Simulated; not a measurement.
Run report: CH$_{6}$Sn, molecular dynamics (part 1 of 3)

The run: molecular dynamics of CH$_{6}$Sn. Method and program: RKS PBE-D4/def2-SVP.

It belongs to a series of runs on one base structure; here: dynamics from the start.

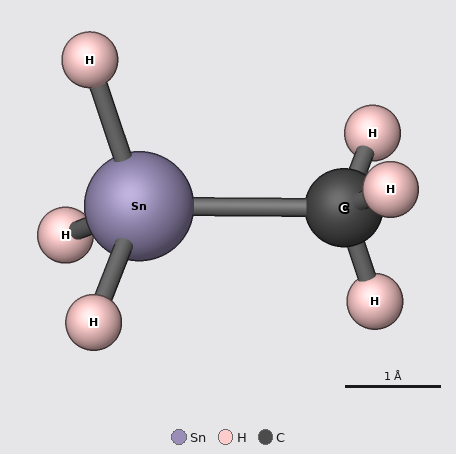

**Figure 1.** The starting structure (ball-and-stick view, seen on its broad side). Sticks mark near contacts.

**Input file**
```yaml
crystal:
  periodic: [false, false, false]
  atoms:
    - { symbol: Sn, position_ang: [-0.005851, -7.0e-05, 0.002631] }
    - { symbol: H, position_ang: [-0.030188, -0.247174, 1.715248] }
    - { symbol: C, position_ang: [2.040345, -0.000154, -0.720326] }
    - { symbol: H, position_ang: [2.519013, -0.971601, -0.492281] }
    - { symbol: H, position_ang: [2.051427, 0.161284, -1.815155] }
    - { symbol: H, position_ang: [2.612032, 0.809945, -0.228646] }
    - { symbol: H, position_ang: [-0.76279, 1.514638, -0.354358] }
    - { symbol: H, position_ang: [-0.905088, -1.266868, -0.759812] }
basis:
  gaussian: { orbitals: def2-SVP }
hamiltonian:
  xc: pbe
  dispersion: d4
md:
  timestep: 1.0
  n_steps: 150
  ensemble: nvt_langevin
  temperature: 500.0
  initial_velocities: maxwell_boltzmann
  seed: 86700
  friction: 0.05
```

Hardware: 1 thread of Arm Neoverse V1, 24 GiB of memory available, shared host.

Launched with:
```bash
dft run input.yaml --threads 1 --pin off --max-ram 2048MiB --backend cpu --events-out ev --progress --plain --runs-dir out
```

**Output**
```
Engine: dft, aarch64-unknown-linux-gnu
Functional definition: PBE
  parameter kappa = 0.804
  parameter beta = 0.06672455060314922
  exchange = pbe_x(kappa = kappa, mu = beta*pi^2/3)
  correlation = pbe_c(beta = beta)
797 factors; their error is unknown
mean field evaluation 1: about -6955.3456 eV, gradient 5.3e1 eV
mean field evaluation 2: about -6942.0789 eV, gradient 7.8e1 eV
mean field evaluation 4: about -6962.5510 eV, gradient 2.7e0 eV
mean field evaluation 8: about -6962.5613 eV, gradient 3.8e-2 eV
mean field -6962.56133167 eV, -255.8694095453 hartree, gradient 5.2e-5 eV, S^2 0.000000; 0 other end points of the search recorded, 0 dependent functions left out
the calculation of the forces begins
reference -6962.56137120 eV, -255.8694109980 hartree; 17, 17 occupied and 53, 53 virtual orbitals, 797 factors
md step     0: t =     0.00 fs  T =   437.5 K  F+E_penalty+E_count = -6962.67363965 eV  E_kin = 0.452410 eV  (22 SCF iters)
these checks for a lower state are left out or cut short: starts, cluster_reference, orbital_swaps, neighbouring_geometries, increment
797 factors; their error is unknown
mean field evaluation 16: about -6962.5647 eV, gradient 7.9e-3 eV
mean field -6962.54704999 eV, -255.8688847032 hartree, gradient 1.3e-5 eV, S^2 0.000000; 0 other end points of the search recorded, 0 dependent functions left out
the calculation of the forces begins
reference -6962.54708955 eV, -255.8688861572 hartree; 17, 17 occupied and 53, 53 virtual orbitals, 797 factors
md step     1: t =     1.00 fs  T =   450.9 K  F+E_penalty+E_count = -6962.65910417 eV  E_kin = 0.466267 eV  (25 SCF iters, 3 dispersion substeps)
[... from here on the SCF iterations and repeated set-up lines of each step are left out, up to the last step ...]
md step     2: t =     2.00 fs  T =   390.6 K  F+E_penalty+E_count = -6962.61689823 eV  E_kin = 0.403876 eV  (25 SCF iters, 3 dispersion substeps)
md step     3: t =     3.00 fs  T =   250.7 K  F+E_penalty+E_count = -6962.56258543 eV  E_kin = 0.259275 eV  (25 SCF iters, 3 dispersion substeps)
md step     4: t =     4.00 fs  T =   250.0 K  F+E_penalty+E_count = -6962.51240906 eV  E_kin = 0.258548 eV  (26 SCF iters, 3 dispersion substeps)
md step     5: t =     5.00 fs  T =   242.1 K  F+E_penalty+E_count = -6962.46915229 eV  E_kin = 0.250388 eV  (26 SCF iters, 3 dispersion substeps)
md step     6: t =     6.00 fs  T =   220.0 K  F+E_penalty+E_count = -6962.43946815 eV  E_kin = 0.227464 eV  (27 SCF iters, 3 dispersion substeps)
md step     7: t =     7.00 fs  T =   295.5 K  F+E_penalty+E_count = -6962.40914070 eV  E_kin = 0.305568 eV  (27 SCF iters, 3 dispersion substeps)
md step     8: t =     8.00 fs  T =   293.4 K  F+E_penalty+E_count = -6962.37470442 eV  E_kin = 0.303379 eV  (26 SCF iters, 3 dispersion substeps)
md step     9: t =     9.00 fs  T =   356.5 K  F+E_penalty+E_count = -6962.35987295 eV  E_kin = 0.368660 eV  (26 SCF iters, 3 dispersion substeps)
md step    10: t =    10.00 fs  T =   407.7 K  F+E_penalty+E_count = -6962.36967246 eV  E_kin = 0.421576 eV  (26 SCF iters, 3 dispersion substeps)
md step    11: t =    11.00 fs  T =   422.9 K  F+E_penalty+E_count = -6962.38920106 eV  E_kin = 0.437278 eV  (27 SCF iters, 3 dispersion substeps)
md step    12: t =    12.00 fs  T =   403.7 K  F+E_penalty+E_count = -6962.37819036 eV  E_kin = 0.417407 eV  (26 SCF iters, 3 dispersion substeps)
md step    13: t =    13.00 fs  T =   348.6 K  F+E_penalty+E_count = -6962.31992675 eV  E_kin = 0.360474 eV  (27 SCF iters, 3 dispersion substeps)
md step    14: t =    14.00 fs  T =   317.3 K  F+E_penalty+E_count = -6962.25113754 eV  E_kin = 0.328077 eV  (26 SCF iters, 3 dispersion substeps)
md step    15: t =    15.00 fs  T =   266.4 K  F+E_penalty+E_count = -6962.21634201 eV  E_kin = 0.275467 eV  (25 SCF iters, 3 dispersion substeps)
md step    16: t =    16.00 fs  T =   345.4 K  F+E_penalty+E_count = -6962.23209581 eV  E_kin = 0.357133 eV  (26 SCF iters, 3 dispersion substeps)
md step    17: t =    17.00 fs  T =   376.5 K  F+E_penalty+E_count = -6962.28416049 eV  E_kin = 0.389376 eV  (24 SCF iters, 3 dispersion substeps)
md step    18: t =    18.00 fs  T =   500.1 K  F+E_penalty+E_count = -6962.35827585 eV  E_kin = 0.517182 eV  (25 SCF iters, 3 dispersion substeps)
md step    19: t =    19.00 fs  T =   557.7 K  F+E_penalty+E_count = -6962.42774989 eV  E_kin = 0.576741 eV  (26 SCF iters, 3 dispersion substeps)
md step    20: t =    20.00 fs  T =   518.5 K  F+E_penalty+E_count = -6962.45855974 eV  E_kin = 0.536217 eV  (25 SCF iters, 3 dispersion substeps)
md step    21: t =    21.00 fs  T =   550.9 K  F+E_penalty+E_count = -6962.44095130 eV  E_kin = 0.569637 eV  (26 SCF iters, 3 dispersion substeps)
md step    22: t =    22.00 fs  T =   489.2 K  F+E_penalty+E_count = -6962.40004538 eV  E_kin = 0.505896 eV  (26 SCF iters, 3 dispersion substeps)
md step    23: t =    23.00 fs  T =   474.6 K  F+E_penalty+E_count = -6962.35086758 eV  E_kin = 0.490732 eV  (26 SCF iters, 3 dispersion substeps)
md step    24: t =    24.00 fs  T =   299.7 K  F+E_penalty+E_count = -6962.29678127 eV  E_kin = 0.309901 eV  (27 SCF iters, 3 dispersion substeps)
md step    25: t =    25.00 fs  T =   274.7 K  F+E_penalty+E_count = -6962.27061758 eV  E_kin = 0.284101 eV  (27 SCF iters, 3 dispersion substeps)
md step    26: t =    26.00 fs  T =   233.7 K  F+E_penalty+E_count = -6962.28407996 eV  E_kin = 0.241714 eV  (27 SCF iters, 3 dispersion substeps)
md step    27: t =    27.00 fs  T =   306.4 K  F+E_penalty+E_count = -6962.33741088 eV  E_kin = 0.316874 eV  (27 SCF iters, 3 dispersion substeps)
md step    28: t =    28.00 fs  T =   261.3 K  F+E_penalty+E_count = -6962.38130376 eV  E_kin = 0.270246 eV  (26 SCF iters, 3 dispersion substeps)
md step    29: t =    29.00 fs  T =   424.4 K  F+E_penalty+E_count = -6962.41285537 eV  E_kin = 0.438864 eV  (27 SCF iters, 3 dispersion substeps)
md step    30: t =    30.00 fs  T =   450.6 K  F+E_penalty+E_count = -6962.41495719 eV  E_kin = 0.465996 eV  (26 SCF iters, 3 dispersion substeps)
md step    31: t =    31.00 fs  T =   471.0 K  F+E_penalty+E_count = -6962.38699664 eV  E_kin = 0.487009 eV  (25 SCF iters, 3 dispersion substeps)
md step    32: t =    32.00 fs  T =   456.8 K  F+E_penalty+E_count = -6962.34576580 eV  E_kin = 0.472328 eV  (27 SCF iters, 3 dispersion substeps)
md step    33: t =    33.00 fs  T =   492.4 K  F+E_penalty+E_count = -6962.30218996 eV  E_kin = 0.509139 eV  (26 SCF iters, 3 dispersion substeps)
md step    34: t =    34.00 fs  T =   507.3 K  F+E_penalty+E_count = -6962.25191984 eV  E_kin = 0.524577 eV  (26 SCF iters, 3 dispersion substeps)
md step    35: t =    35.00 fs  T =   562.7 K  F+E_penalty+E_count = -6962.20870678 eV  E_kin = 0.581899 eV  (26 SCF iters, 3 dispersion substeps)
md step    36: t =    36.00 fs  T =   441.0 K  F+E_penalty+E_count = -6962.16811093 eV  E_kin = 0.456046 eV  (24 SCF iters, 3 dispersion substeps)
md step    37: t =    37.00 fs  T =   509.4 K  F+E_penalty+E_count = -6962.15624759 eV  E_kin = 0.526764 eV  (27 SCF iters, 3 dispersion substeps)
md step    38: t =    38.00 fs  T =   578.5 K  F+E_penalty+E_count = -6962.24605910 eV  E_kin = 0.598264 eV  (25 SCF iters, 3 dispersion substeps)
md step    39: t =    39.00 fs  T =   765.3 K  F+E_penalty+E_count = -6962.38381797 eV  E_kin = 0.791353 eV  (25 SCF iters, 3 dispersion substeps)
md step    40: t =    40.00 fs  T =   741.6 K  F+E_penalty+E_count = -6962.37404573 eV  E_kin = 0.766909 eV  (24 SCF iters, 3 dispersion substeps)
md step    41: t =    41.00 fs  T =   566.3 K  F+E_penalty+E_count = -6962.26626070 eV  E_kin = 0.585607 eV  (26 SCF iters, 3 dispersion substeps)
md step    42: t =    42.00 fs  T =   518.3 K  F+E_penalty+E_count = -6962.20103169 eV  E_kin = 0.535932 eV  (27 SCF iters, 3 dispersion substeps)
md step    43: t =    43.00 fs  T =   668.5 K  F+E_penalty+E_count = -6962.17697187 eV  E_kin = 0.691277 eV  (26 SCF iters, 3 dispersion substeps)
md step    44: t =    44.00 fs  T =   672.9 K  F+E_penalty+E_count = -6962.17229391 eV  E_kin = 0.695828 eV  (26 SCF iters, 3 dispersion substeps)
md step    45: t =    45.00 fs  T =   677.2 K  F+E_penalty+E_count = -6962.19880071 eV  E_kin = 0.700282 eV  (26 SCF iters, 3 dispersion substeps)
md step    46: t =    46.00 fs  T =   784.0 K  F+E_penalty+E_count = -6962.22067880 eV  E_kin = 0.810741 eV  (26 SCF iters, 3 dispersion substeps)
md step    47: t =    47.00 fs  T =   663.4 K  F+E_penalty+E_count = -6962.18090747 eV  E_kin = 0.686032 eV  (27 SCF iters, 3 dispersion substeps)
md step    48: t =    48.00 fs  T =   679.7 K  F+E_penalty+E_count = -6962.18795884 eV  E_kin = 0.702900 eV  (27 SCF iters, 3 dispersion substeps)
md step    49: t =    49.00 fs  T =   888.9 K  F+E_penalty+E_count = -6962.32019525 eV  E_kin = 0.919245 eV  (27 SCF iters, 3 dispersion substeps)
md step    50: t =    50.00 fs  T =   885.7 K  F+E_penalty+E_count = -6962.40699062 eV  E_kin = 0.915853 eV  (26 SCF iters, 3 dispersion substeps)
md step    51: t =    51.00 fs  T =   665.2 K  F+E_penalty+E_count = -6962.35978003 eV  E_kin = 0.687899 eV  (26 SCF iters, 3 dispersion substeps)
md step    52: t =    52.00 fs  T =   624.1 K  F+E_penalty+E_count = -6962.28641610 eV  E_kin = 0.645339 eV  (26 SCF iters, 3 dispersion substeps)
md step    53: t =    53.00 fs  T =   605.8 K  F+E_penalty+E_count = -6962.24508860 eV  E_kin = 0.626410 eV  (24 SCF iters, 3 dispersion substeps)
md step    54: t =    54.00 fs  T =   528.0 K  F+E_penalty+E_count = -6962.21800196 eV  E_kin = 0.545945 eV  (26 SCF iters, 3 dispersion substeps)
md step    55: t =    55.00 fs  T =   516.7 K  F+E_penalty+E_count = -6962.19059806 eV  E_kin = 0.534357 eV  (25 SCF iters, 3 dispersion substeps)
md step    56: t =    56.00 fs  T =   590.6 K  F+E_penalty+E_count = -6962.19904544 eV  E_kin = 0.610700 eV  (25 SCF iters, 3 dispersion substeps)
md step    57: t =    57.00 fs  T =   510.4 K  F+E_penalty+E_count = -6962.22919674 eV  E_kin = 0.527820 eV  (25 SCF iters, 3 dispersion substeps)
md step    58: t =    58.00 fs  T =   474.0 K  F+E_penalty+E_count = -6962.22530643 eV  E_kin = 0.490135 eV  (25 SCF iters, 3 dispersion substeps)
md step    59: t =    59.00 fs  T =   572.4 K  F+E_penalty+E_count = -6962.17469300 eV  E_kin = 0.591925 eV  (25 SCF iters, 3 dispersion substeps)
md step    60: t =    60.00 fs  T =   438.7 K  F+E_penalty+E_count = -6962.14938097 eV  E_kin = 0.453701 eV  (26 SCF iters, 3 dispersion substeps)
md step    61: t =    61.00 fs  T =   442.6 K  F+E_penalty+E_count = -6962.15387760 eV  E_kin = 0.457635 eV  (26 SCF iters, 3 dispersion substeps)
md step    62: t =    62.00 fs  T =   447.4 K  F+E_penalty+E_count = -6962.12577515 eV  E_kin = 0.462695 eV  (25 SCF iters, 3 dispersion substeps)
md step    63: t =    63.00 fs  T =   369.3 K  F+E_penalty+E_count = -6962.09485846 eV  E_kin = 0.381899 eV  (25 SCF iters, 3 dispersion substeps)
md step    64: t =    64.00 fs  T =   340.1 K  F+E_penalty+E_count = -6962.07300753 eV  E_kin = 0.351734 eV  (27 SCF iters, 3 dispersion substeps)
md step    65: t =    65.00 fs  T =   401.4 K  F+E_penalty+E_count = -6962.10989288 eV  E_kin = 0.415038 eV  (26 SCF iters, 3 dispersion substeps)
md step    66: t =    66.00 fs  T =   470.4 K  F+E_penalty+E_count = -6962.19909828 eV  E_kin = 0.486466 eV  (27 SCF iters, 3 dispersion substeps)
md step    67: t =    67.00 fs  T =   575.3 K  F+E_penalty+E_count = -6962.26687089 eV  E_kin = 0.594945 eV  (27 SCF iters, 3 dispersion substeps)
md step    68: t =    68.00 fs  T =   649.8 K  F+E_penalty+E_count = -6962.25772002 eV  E_kin = 0.671959 eV  (26 SCF iters, 3 dispersion substeps)
md step    69: t =    69.00 fs  T =   523.2 K  F+E_penalty+E_count = -6962.19763321 eV  E_kin = 0.540994 eV  (27 SCF iters, 3 dispersion substeps)
md step    70: t =    70.00 fs  T =   428.8 K  F+E_penalty+E_count = -6962.24219819 eV  E_kin = 0.443451 eV  (27 SCF iters, 3 dispersion substeps)
md step    71: t =    71.00 fs  T =   532.6 K  F+E_penalty+E_count = -6962.34720303 eV  E_kin = 0.550731 eV  (26 SCF iters, 3 dispersion substeps)
md step    72: t =    72.00 fs  T =   506.8 K  F+E_penalty+E_count = -6962.36619919 eV  E_kin = 0.524049 eV  (25 SCF iters, 3 dispersion substeps)
md step    73: t =    73.00 fs  T =   504.4 K  F+E_penalty+E_count = -6962.27374466 eV  E_kin = 0.521622 eV  (26 SCF iters, 3 dispersion substeps)
md step    74: t =    74.00 fs  T =   379.5 K  F+E_penalty+E_count = -6962.18945640 eV  E_kin = 0.392472 eV  (26 SCF iters, 3 dispersion substeps)
md step    75: t =    75.00 fs  T =   364.1 K  F+E_penalty+E_count = -6962.22012600 eV  E_kin = 0.376545 eV  (25 SCF iters, 3 dispersion substeps)
md step    76: t =    76.00 fs  T =   535.5 K  F+E_penalty+E_count = -6962.34189607 eV  E_kin = 0.553714 eV  (26 SCF iters, 3 dispersion substeps)
md step    77: t =    77.00 fs  T =   576.5 K  F+E_penalty+E_count = -6962.43973150 eV  E_kin = 0.596127 eV  (25 SCF iters, 3 dispersion substeps)
md step    78: t =    78.00 fs  T =   491.2 K  F+E_penalty+E_count = -6962.37840149 eV  E_kin = 0.507946 eV  (25 SCF iters, 3 dispersion substeps)
md step    79: t =    79.00 fs  T =   385.6 K  F+E_penalty+E_count = -6962.22360703 eV  E_kin = 0.398787 eV  (26 SCF iters, 3 dispersion substeps)
md step    80: t =    80.00 fs  T =   465.0 K  F+E_penalty+E_count = -6962.20075973 eV  E_kin = 0.480811 eV  (25 SCF iters, 3 dispersion substeps)
md step    81: t =    81.00 fs  T =   452.1 K  F+E_penalty+E_count = -6962.26826928 eV  E_kin = 0.467476 eV  (26 SCF iters, 3 dispersion substeps)
md step    82: t =    82.00 fs  T =   362.7 K  F+E_penalty+E_count = -6962.27510805 eV  E_kin = 0.375014 eV  (27 SCF iters, 3 dispersion substeps)
md step    83: t =    83.00 fs  T =   372.1 K  F+E_penalty+E_count = -6962.23416097 eV  E_kin = 0.384765 eV  (25 SCF iters, 3 dispersion substeps)
md step    84: t =    84.00 fs  T =   365.4 K  F+E_penalty+E_count = -6962.19638794 eV  E_kin = 0.377843 eV  (27 SCF iters, 3 dispersion substeps)
md step    85: t =    85.00 fs  T =   338.3 K  F+E_penalty+E_count = -6962.21671931 eV  E_kin = 0.349862 eV  (27 SCF iters, 3 dispersion substeps)
md step    86: t =    86.00 fs  T =   487.5 K  F+E_penalty+E_count = -6962.31339067 eV  E_kin = 0.504152 eV  (26 SCF iters, 3 dispersion substeps)
md step    87: t =    87.00 fs  T =   557.0 K  F+E_penalty+E_count = -6962.41196833 eV  E_kin = 0.575962 eV  (26 SCF iters, 3 dispersion substeps)
md step    88: t =    88.00 fs  T =   662.7 K  F+E_penalty+E_count = -6962.40333696 eV  E_kin = 0.685239 eV  (25 SCF iters, 3 dispersion substeps)
md step    89: t =    89.00 fs  T =   542.7 K  F+E_penalty+E_count = -6962.27770309 eV  E_kin = 0.561154 eV  (25 SCF iters, 3 dispersion substeps)
md step    90: t =    90.00 fs  T =   526.6 K  F+E_penalty+E_count = -6962.12684352 eV  E_kin = 0.544533 eV  (25 SCF iters, 3 dispersion substeps)
md step    91: t =    91.00 fs  T =   449.1 K  F+E_penalty+E_count = -6962.06624173 eV  E_kin = 0.464408 eV  (25 SCF iters, 3 dispersion substeps)
md step    92: t =    92.00 fs  T =   547.8 K  F+E_penalty+E_count = -6962.11660219 eV  E_kin = 0.566437 eV  (26 SCF iters, 3 dispersion substeps)
md step    93: t =    93.00 fs  T =   598.2 K  F+E_penalty+E_count = -6962.18425975 eV  E_kin = 0.618569 eV  (26 SCF iters, 3 dispersion substeps)
md step    94: t =    94.00 fs  T =   557.9 K  F+E_penalty+E_count = -6962.21682006 eV  E_kin = 0.576940 eV  (26 SCF iters, 3 dispersion substeps)
md step    95: t =    95.00 fs  T =   508.7 K  F+E_penalty+E_count = -6962.20899025 eV  E_kin = 0.526078 eV  (26 SCF iters, 3 dispersion substeps)
md step    96: t =    96.00 fs  T =   410.1 K  F+E_penalty+E_count = -6962.21436474 eV  E_kin = 0.424061 eV  (27 SCF iters, 3 dispersion substeps)
md step    97: t =    97.00 fs  T =   565.0 K  F+E_penalty+E_count = -6962.27162281 eV  E_kin = 0.584302 eV  (25 SCF iters, 3 dispersion substeps)
md step    98: t =    98.00 fs  T =   612.0 K  F+E_penalty+E_count = -6962.36935112 eV  E_kin = 0.632883 eV  (26 SCF iters, 3 dispersion substeps)
md step    99: t =    99.00 fs  T =   717.7 K  F+E_penalty+E_count = -6962.44201989 eV  E_kin = 0.742147 eV  (25 SCF iters, 3 dispersion substeps)
md step   100: t =   100.00 fs  T =   636.2 K  F+E_penalty+E_count = -6962.45992040 eV  E_kin = 0.657874 eV  (26 SCF iters, 3 dispersion substeps)
md step   101: t =   101.00 fs  T =   639.0 K  F+E_penalty+E_count = -6962.43178729 eV  E_kin = 0.660826 eV  (26 SCF iters, 3 dispersion substeps)
md step   102: t =   102.00 fs  T =   614.1 K  F+E_penalty+E_count = -6962.37156400 eV  E_kin = 0.635035 eV  (26 SCF iters, 3 dispersion substeps)
md step   103: t =   103.00 fs  T =   607.3 K  F+E_penalty+E_count = -6962.31361142 eV  E_kin = 0.628028 eV  (25 SCF iters, 3 dispersion substeps)
md step   104: t =   104.00 fs  T =   485.5 K  F+E_penalty+E_count = -6962.28719136 eV  E_kin = 0.502044 eV  (27 SCF iters, 3 dispersion substeps)
md step   105: t =   105.00 fs  T =   613.9 K  F+E_penalty+E_count = -6962.27030374 eV  E_kin = 0.634868 eV  (27 SCF iters, 3 dispersion substeps)
md step   106: t =   106.00 fs  T =   642.3 K  F+E_penalty+E_count = -6962.24717227 eV  E_kin = 0.664230 eV  (26 SCF iters, 3 dispersion substeps)
md step   107: t =   107.00 fs  T =   601.7 K  F+E_penalty+E_count = -6962.22999423 eV  E_kin = 0.622171 eV  (26 SCF iters, 3 dispersion substeps)
md step   108: t =   108.00 fs  T =   685.7 K  F+E_penalty+E_count = -6962.22914440 eV  E_kin = 0.709034 eV  (26 SCF iters, 3 dispersion substeps)
md step   109: t =   109.00 fs  T =   612.7 K  F+E_penalty+E_count = -6962.24308263 eV  E_kin = 0.633575 eV  (26 SCF iters, 3 dispersion substeps)
md step   110: t =   110.00 fs  T =   652.6 K  F+E_penalty+E_count = -6962.20866268 eV  E_kin = 0.674854 eV  (25 SCF iters, 3 dispersion substeps)
md step   111: t =   111.00 fs  T =   530.1 K  F+E_penalty+E_count = -6962.11749418 eV  E_kin = 0.548214 eV  (27 SCF iters, 3 dispersion substeps)
md step   112: t =   112.00 fs  T =   390.2 K  F+E_penalty+E_count = -6962.00493251 eV  E_kin = 0.403525 eV  (27 SCF iters, 3 dispersion substeps)
md step   113: t =   113.00 fs  T =   317.3 K  F+E_penalty+E_count = -6961.92036042 eV  E_kin = 0.328084 eV  (26 SCF iters, 3 dispersion substeps)
md step   114: t =   114.00 fs  T =   263.5 K  F+E_penalty+E_count = -6961.89904202 eV  E_kin = 0.272479 eV  (27 SCF iters, 3 dispersion substeps)
md step   115: t =   115.00 fs  T =   313.4 K  F+E_penalty+E_count = -6961.92842681 eV  E_kin = 0.324049 eV  (26 SCF iters, 3 dispersion substeps)
md step   116: t =   116.00 fs  T =   351.5 K  F+E_penalty+E_count = -6961.96829618 eV  E_kin = 0.363470 eV  (27 SCF iters, 3 dispersion substeps)
md step   117: t =   117.00 fs  T =   449.3 K  F+E_penalty+E_count = -6962.01572813 eV  E_kin = 0.464636 eV  (26 SCF iters, 3 dispersion substeps)
md step   118: t =   118.00 fs  T =   387.6 K  F+E_penalty+E_count = -6962.05888188 eV  E_kin = 0.400834 eV  (27 SCF iters, 3 dispersion substeps)
md step   119: t =   119.00 fs  T =   520.6 K  F+E_penalty+E_count = -6962.11043237 eV  E_kin = 0.538322 eV  (27 SCF iters, 3 dispersion substeps)
md step   120: t =   120.00 fs  T =   591.6 K  F+E_penalty+E_count = -6962.16235610 eV  E_kin = 0.611792 eV  (27 SCF iters, 3 dispersion substeps)
md step   121: t =   121.00 fs  T =   567.6 K  F+E_penalty+E_count = -6962.20598091 eV  E_kin = 0.586991 eV  (26 SCF iters, 3 dispersion substeps)
md step   122: t =   122.00 fs  T =   635.4 K  F+E_penalty+E_count = -6962.23814809 eV  E_kin = 0.657064 eV  (27 SCF iters, 3 dispersion substeps)
md step   123: t =   123.00 fs  T =   596.2 K  F+E_penalty+E_count = -6962.25987995 eV  E_kin = 0.616555 eV  (26 SCF iters, 3 dispersion substeps)
md step   124: t =   124.00 fs  T =   581.4 K  F+E_penalty+E_count = -6962.28803070 eV  E_kin = 0.601219 eV  (26 SCF iters, 3 dispersion substeps)
md step   125: t =   125.00 fs  T =   645.9 K  F+E_penalty+E_count = -6962.31087416 eV  E_kin = 0.667923 eV  (26 SCF iters, 3 dispersion substeps)
md step   126: t =   126.00 fs  T =   731.8 K  F+E_penalty+E_count = -6962.31703405 eV  E_kin = 0.756741 eV  (27 SCF iters, 3 dispersion substeps)
md step   127: t =   127.00 fs  T =   703.4 K  F+E_penalty+E_count = -6962.30638772 eV  E_kin = 0.727383 eV  (27 SCF iters, 3 dispersion substeps)
md step   128: t =   128.00 fs  T =   610.1 K  F+E_penalty+E_count = -6962.29783511 eV  E_kin = 0.630860 eV  (27 SCF iters, 3 dispersion substeps)
md step   129: t =   129.00 fs  T =   551.2 K  F+E_penalty+E_count = -6962.29516925 eV  E_kin = 0.569965 eV  (26 SCF iters, 3 dispersion substeps)
```

Timing: the PBE-D4/def2-SVP dynamics run behind this (8 atoms in its input) took 4.4 min of wall time on one thread of Arm Neoverse V1. The machine was shared with other jobs. The program was a development build.
